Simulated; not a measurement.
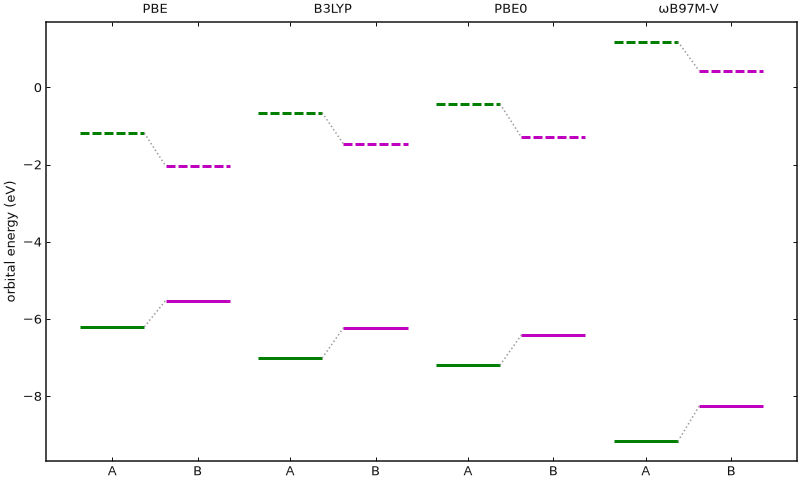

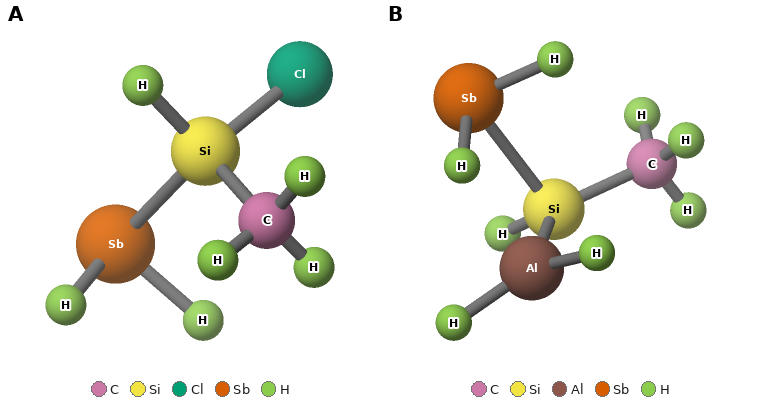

One change: A, CH₆ClSbSi (SMILES C[Si@@H](Cl)[SbH2]), becomes B, CH₈AlSbSi (SMILES C[Si@@H]([AlH2])[SbH2]). Cl on Si is replaced by AlH₂. HOMO (solid) and LUMO (dashed) computed in def2-TZVPP at PBE0-D4/def2-TZVP geometries, both minima by their frequencies, gas phase. Empty levels above zero depend strongly on the basis.

### What does the change do to HOMO and LUMO?

PBE: the HOMO rises by 0.68 eV, the LUMO falls by 0.85 eV, and the separation goes from 5.02 to 3.49 eV. B3LYP: the HOMO rises by 0.79 eV, the LUMO falls by 0.81 eV, and the separation goes from 6.36 to 4.76 eV. PBE0: the HOMO rises by 0.78 eV, the LUMO falls by 0.86 eV, and the separation goes from 6.77 to 5.13 eV. ωB97M-V: the HOMO rises by 0.91 eV, the LUMO falls by 0.76 eV, and the separation goes from 10.36 to 8.68 eV.

### Do the functionals agree on the effect?

They agree on the direction for both levels; the HOMO shift lies between 0.68 and 0.91 eV and the LUMO shift between −0.86 and −0.76 eV, while the separations themselves differ by up to 5.3 eV between functionals.

Known limits of this run: core potentials past krypton; spin-orbit coupling is left out, and with Sb it can shift these values.
